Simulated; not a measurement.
# How the Ni(100) surface relaxes

A slab of four planes of Ni, cut to show its Ni(100) face. The atoms were relaxed with PBE. Deeper planes are drawn paler.

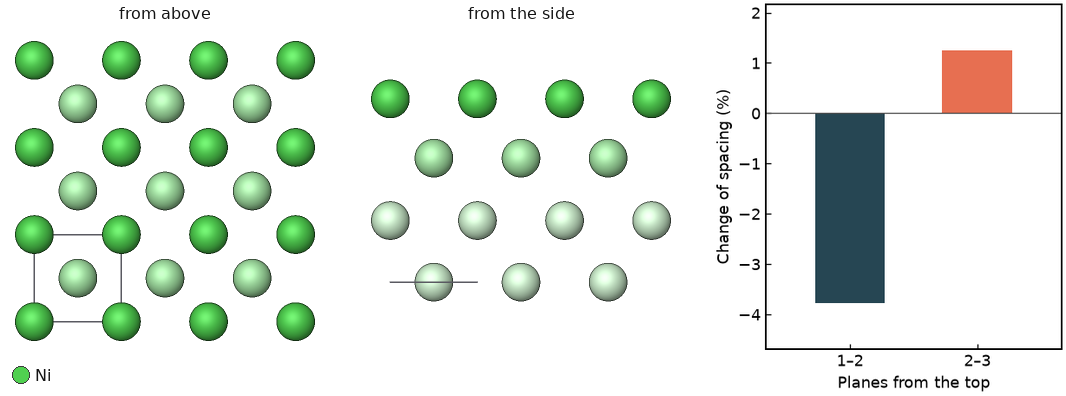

Before relaxing, all planes stood 1.760 Å apart, as in the crystal. The two lowest planes were held in place. The outermost spacing shrinks to 1.693 Å, by 3.8 %, and the one below it grows by 1.3 %. A surface atom has eight nearest neighbours, an atom inside the crystal twelve. On many metal surfaces this lack draws the outermost plane inward. The slab is thin and keeps the crystal's measured lattice constant in the plane, not the one that PBE would give, so the percentages describe this slab better than a thick crystal.

The run (relaxation of atoms, PBE, spin-polarised, Ni, 4 atoms, k-mesh 12×12×1, cutoff 420 eV) took 46 s on 4 threads of Arm Neoverse V1, shared host.
